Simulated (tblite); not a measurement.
# triplet C3H4BNS at 3 levels

We compute a comparison of 3 runs (GFN1-xTB, IPEA1-xTB, GFN2-xTB) of triplet C3H4BNS. 

Program for the calculation: tblite 0.8.0.

31 further runs of the same task are left out: 31 set aside as unsound or not needed.

## Step 1: The molecule

The species is C3H4BNS (10 atoms), meant as a triplet with charge 0. SMILES of the parent species: `CB1N=C=CS1`. The shape is that of a PBE0-D4/def2-TZVP optimisation. That shape belongs to the parent species and isn't relaxed for this state.

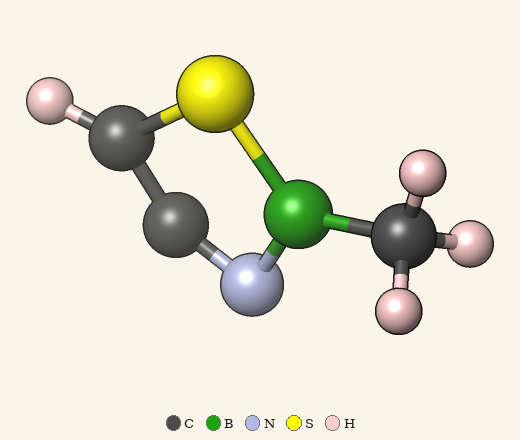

Viewed from a chosen angle; carbon dark grey, boron green, nitrogen light blue, sulfur yellow, hydrogen pink.

## Step 2: Energy and gradient at GFN1-xTB (run 1)

The input, geom.xyz:

```xyz
10

C     -0.954000    -1.145700     1.015900
B     -0.094300    -0.248000     0.075500
N      0.658100    -0.730200    -1.092200
C      1.074000     0.399500    -1.357900
C      1.161700     1.688200    -1.128200
S      0.099600     1.590800     0.308600
H     -0.338100    -1.927500     1.469500
H     -1.742200    -1.650700     0.450100
H     -1.423300    -0.571900     1.818100
H      1.641700     2.544300    -1.556600
```

The input, xtb_job.py:

```python
import json
import numpy as np
from ase.io import read
from tblite.ase import TBLite
from ase.units import kJ, mol as mol_
from ase.units import Debye

atoms = read("geom.xyz")
start = atoms.get_positions()

atoms.calc = TBLite(method="GFN1-xTB", multiplicity=3, accuracy=0.1, verbosity=0)
print(f"Potential energy: {atoms.get_potential_energy() / (kJ / mol_):.6f} kJ/mol")
print(f"Dipole: {np.linalg.norm(atoms.get_dipole_moment()) / Debye:.4f} D")
print("Charges:", np.round(atoms.get_charges(), 4))
print("Forces (eV/angstrom):")
for a, F in zip(atoms, atoms.get_forces()):
    print(f"{a.symbol:<2} {F[0]:11.6f} {F[1]:11.6f} {F[2]:11.6f}")
json.dump(dict(energy=atoms.get_potential_energy(), forces=atoms.get_forces().tolist(), dipole=atoms.get_dipole_moment().tolist(), charges=atoms.get_charges().tolist(),
               symbols=atoms.get_chemical_symbols(), start=start.tolist(), final=atoms.positions.tolist()), open("results.json", "w"))
```

Launch:

```bash
python xtb_job.py
```

What it wrote:

```text
Potential energy: -43687.450298 kJ/mol
Dipole: 1.9263 D
Charges: [-0.1818  0.3662 -0.3913  0.1094  0.0167 -0.1202  0.0555  0.0555  0.0366
  0.0535]
Forces (eV/angstrom):
C    -0.214307   -0.045526    0.280184
B    -0.787407   -0.729505    0.886990
N    -1.717011   -1.180345    2.044154
C     4.804292   -0.312972   -6.703934
C    -1.384165    0.773981    2.117593
S    -0.646395    1.642708    1.337125
H    -0.043572    0.056128   -0.071011
H     0.093228    0.030061    0.028336
H     0.022100   -0.077686   -0.051419
H    -0.126764   -0.156846    0.131981
```

Wall time 2.6 s (1 thread of Intel Xeon at 2.50GHz (Skylake/Cascade Lake), shared host); peak memory 0.09 GiB.

## Step 3: Energy and gradient at IPEA1-xTB (run 2)

The input, script.py:

```python
# IPEA1-xTB energy and gradient with ASE
import json
import numpy as np
from ase import Atom, Atoms
from tblite.ase import TBLite
from ase.units import kcal, mol as mol_
from ase.units import Debye

system = Atoms([
    Atom("C", (-0.954000, -1.145700, 1.015900)),
    Atom("B", (-0.094300, -0.248000, 0.075500)),
    Atom("N", (0.658100, -0.730200, -1.092200)),
    Atom("C", (1.074000, 0.399500, -1.357900)),
    Atom("C", (1.161700, 1.688200, -1.128200)),
    Atom("S", (0.099600, 1.590800, 0.308600)),
    Atom("H", (-0.338100, -1.927500, 1.469500)),
    Atom("H", (-1.742200, -1.650700, 0.450100)),
    Atom("H", (-1.423300, -0.571900, 1.818100)),
    Atom("H", (1.641700, 2.544300, -1.556600)),
])
start = system.get_positions()

system.calc = TBLite(
    method="IPEA1-xTB",
    charge=0,
    multiplicity=3,
    accuracy=0.1,
    spin_polarization=1.0,
)
print(f"Potential energy: {system.get_potential_energy() / (kcal / mol_):.6f} kcal/mol")
print(f"Dipole: {np.linalg.norm(system.get_dipole_moment()) / Debye:.4f} D")
for a, q in zip(system, system.get_charges()):
    print(f"{a.symbol}{a.index + 1} {q:+.4f}")
print("Forces (eV/angstrom):")
for a, F in zip(system, system.get_forces()):
    print(f"{a.symbol:<2} {F[0]:11.6f} {F[1]:11.6f} {F[2]:11.6f}")
json.dump(dict(energy=system.get_potential_energy(), forces=system.get_forces().tolist(), dipole=system.get_dipole_moment().tolist(), charges=system.get_charges().tolist(),
               symbols=system.get_chemical_symbols(), start=start.tolist(), final=system.positions.tolist()), open("results.json", "w"))
```

Launch:

```bash
python script.py
```

What it wrote:

```text
------------------------------------------------------------
  cycle        total energy    energy error   density error
------------------------------------------------------------
      1     -18.09090437612  -1.8407912E+01   4.2676750E-01
      2     -18.19244781583  -1.0154344E-01   2.8421202E-01
      3     -18.22684669169  -3.4398876E-02   2.0326059E-01
      4     -18.38261856228  -1.5577187E-01   7.9773063E-02
      5     -18.45066402742  -6.8045465E-02   1.7910105E-02
      6     -18.45208030015  -1.4162727E-03   9.1172023E-03
      7     -18.45226889403  -1.8859388E-04   6.3164650E-03
      8     -18.45231001689  -4.1122868E-05   1.7380323E-03
      9     -18.45233720824  -2.7191349E-05   9.1329589E-04
     10     -18.45233908098  -1.8727386E-06   3.1254185E-04
     11     -18.45233921114  -1.3015706E-07   1.9281663E-04
     12     -18.45233933060  -1.1946155E-07   6.9800629E-05
     13     -18.45233933971  -9.1118970E-09   3.8782498E-05
     14     -18.45233934278  -3.0636294E-09   1.0372762E-05
     15     -18.45233934311  -3.3163872E-10   1.4657750E-06
------------------------------------------------------------

 total:                                   0.039 sec
Potential energy: -11579.017753 kcal/mol
Dipole: 1.8251 D
C1 -0.0967
B2 +0.0605
N3 -0.2547
C4 +0.0971
C5 +0.0222
S6 -0.0685
H7 +0.0549
H8 +0.0549
H9 +0.0452
H10 +0.0850
Forces (eV/angstrom):
C    -0.290222    0.097262    0.422624
B    -0.337843   -1.422083    0.079345
N    -2.015515   -0.007873    2.774278
C     4.536380   -0.099178   -6.276709
C    -0.873134    1.079508    1.496720
S    -0.268902    1.349621    0.737286
H    -0.085664   -0.243588    0.100171
H    -0.128901   -0.233853    0.068795
H    -0.226870   -0.184218    0.262638
H    -0.309330   -0.335598    0.334853
```

Wall time 1.2 s (1 thread of Intel Xeon at 2.50GHz (Skylake/Cascade Lake), shared host); peak memory 0.067 GiB.

## Step 4: Energy and forces at GFN2-xTB (run 3)

The input, molecule.xyz:

```xyz
10
start geometry
C     -0.954000    -1.145700     1.015900
B     -0.094300    -0.248000     0.075500
N      0.658100    -0.730200    -1.092200
C      1.074000     0.399500    -1.357900
C      1.161700     1.688200    -1.128200
S      0.099600     1.590800     0.308600
H     -0.338100    -1.927500     1.469500
H     -1.742200    -1.650700     0.450100
H     -1.423300    -0.571900     1.818100
H      1.641700     2.544300    -1.556600
```

The input, run.py:

```python
import json
import numpy as np
from tblite.interface import Calculator
from tblite.interface import symbols_to_numbers

symbols = list(map(str, np.loadtxt("molecule.xyz", skiprows=2, usecols=0, dtype=str, ndmin=1)))
numbers = np.array(symbols_to_numbers(symbols))
positions = np.loadtxt("molecule.xyz", skiprows=2, usecols=(1, 2, 3), ndmin=2) / 0.529177210903

calculator = Calculator("GFN2-xTB", numbers, positions, charge=0, uhf=2)
calculator.set("verbosity", 0)
calculator.set("accuracy", 0.1)
res = calculator.singlepoint()

print(f"total energy: {res.get('energy') * 27.211386:.8f} eV")
eps = np.atleast_2d(res.get("orbital-energies")) * 27.211386
occ = np.atleast_2d(res.get("orbital-occupations"))
filled = occ.sum(axis=0) if eps.shape[0] == 1 else occ[0]
homo = np.nonzero(filled > 0.5)[0].max()
print("  MO   occupation   energy/eV")
for i in range(max(0, homo - 4), min(eps.shape[1], homo + 5)):
    print(f"{i + 1:4d} {filled[i]:10.4f} {eps[0, i]:12.4f}")
mu = res.get("dipole") * 2.541746
print(f"Dipole moment: {np.linalg.norm(mu):.4f} D, components " + " ".join(f"{c:.4f}" for c in mu))
q = res.get("charges")
g = res.get("gradient")
print("atom     charge      dE/dx        dE/dy        dE/dz   (Eh/bohr)")
for i, s in enumerate(symbols):
    print(f"{s:<2}{i + 1:<3} {q[i]:9.4f} {g[i, 0]:12.7f} {g[i, 1]:12.7f} {g[i, 2]:12.7f}")
print(f"gradient norm {np.linalg.norm(g):.6f} Eh/bohr")
out = {k: np.asarray(res.get(k)).tolist() for k in ("energy", "gradient", "charges", "dipole", "orbital-energies", "orbital-occupations")}
out.update(symbols=symbols, positions=(positions * 0.529177210903).tolist())
json.dump(out, open("results.json", "w"))
```

Launch:

```bash
python run.py
```

What it wrote:

```text
total energy: -427.16771187 eV
  MO   occupation   energy/eV
  12     2.0000     -12.2417
  13     2.0000     -11.4583
  14     2.0000     -11.1303
  15     1.0000     -10.2207
  16     1.0000      -7.4212
  17     0.0000      -6.2550
  18     0.0000      -4.9467
  19     0.0000      -4.4403
  20     0.0000      -2.6941
Dipole moment: 0.6030 D, components -0.1016 0.5231 0.2822
atom     charge      dE/dx        dE/dy        dE/dz   (Eh/bohr)
C 1     -0.1975    0.0041325   -0.0015013   -0.0060512
B 2      0.3583    0.0061836    0.0280282   -0.0009070
N 3     -0.2943    0.0333445    0.0031910   -0.0450646
C 4      0.0524   -0.0803636    0.0057464    0.1122796
C 5     -0.0190    0.0144082   -0.0045971   -0.0211033
S 6     -0.1657    0.0180430   -0.0362378   -0.0347108
H 7      0.0696    0.0029715   -0.0012930    0.0017582
H 8      0.0696   -0.0028014   -0.0001715   -0.0024329
H 9      0.0513   -0.0003921    0.0030208    0.0013578
H 10     0.0753    0.0044739    0.0038142   -0.0051258
gradient norm 0.163550 Eh/bohr
```

Wall time 0.58 s (1 thread of Intel Xeon at 2.50GHz (Skylake/Cascade Lake), shared host); peak memory 0.067 GiB.

## Step 5: All runs side by side

```
run      level  spin polarization  energy (Eh)  dipole moment (D)  largest force (eV/Å)  wall time
  1   GFN1-xTB                  –   -16.639671               1.93                 8.254      2.6 s
  2  IPEA1-xTB                  1   -18.452339               1.83                 7.745      1.2 s
  3   GFN2-xTB                  –   -15.698124               0.60                 7.106     0.58 s
```

## Step 6: What came out

```
                                    quantity         value
                         run 3: total energy  -15.69812 Eh
                        run 3: dipole moment        0.60 D
run 3: HOMO energy (as the program lists it)      -7.42 eV
run 3: LUMO energy (as the program lists it)      -6.25 eV
             run 3: largest force on an atom    7.106 eV/Å
```

What this shows: The dipole moment (its size) runs from 0.60 D (GFN2-xTB) to 1.93 D (GFN1-xTB). Force-field and semi-empirical energies have zeros of their own, so their totals don't compare. All runs together took 4.3 s, the longest 2.6 s.
